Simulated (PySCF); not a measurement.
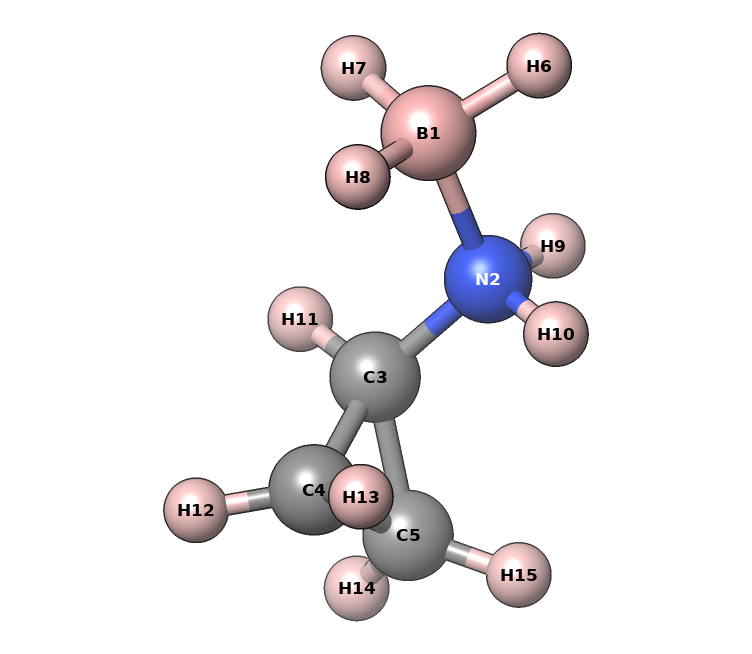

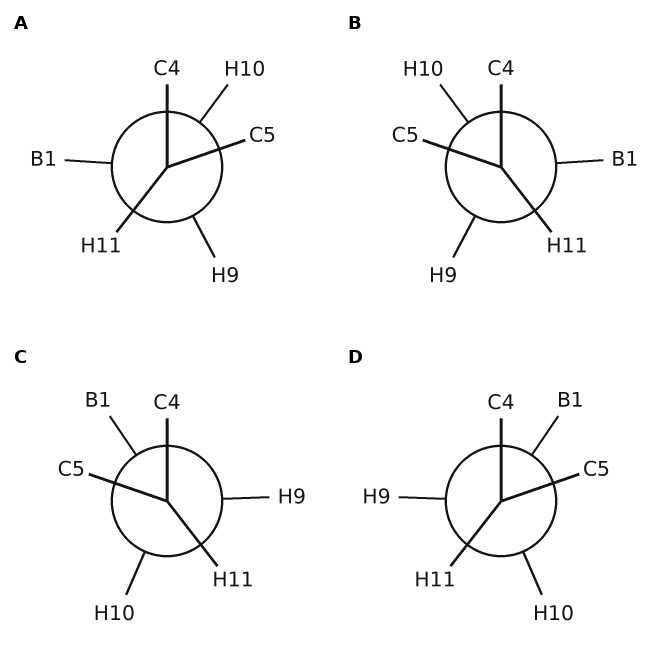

Atoms fade into the background with distance from the viewer. Bonds that would overlap in a projection are set slightly apart. Computed geometry: PBE0-D3(BJ)/def2-SVP optimisation. No frequency run is at hand to confirm it as a minimum.

**Which Newman projection shows the view along C3–N2, with C3 in front?**

A. The torsion angle C4–C3–N2–B1 is −86°, about perpendicular.

The PBE0-D3(BJ)/def2-SVP geometry optimisation behind this (15 atoms in its input) took 29 s of wall time on one thread of Arm Neoverse V2, with a peak memory of 0.51 GiB. The host was shared, so the time is rough.
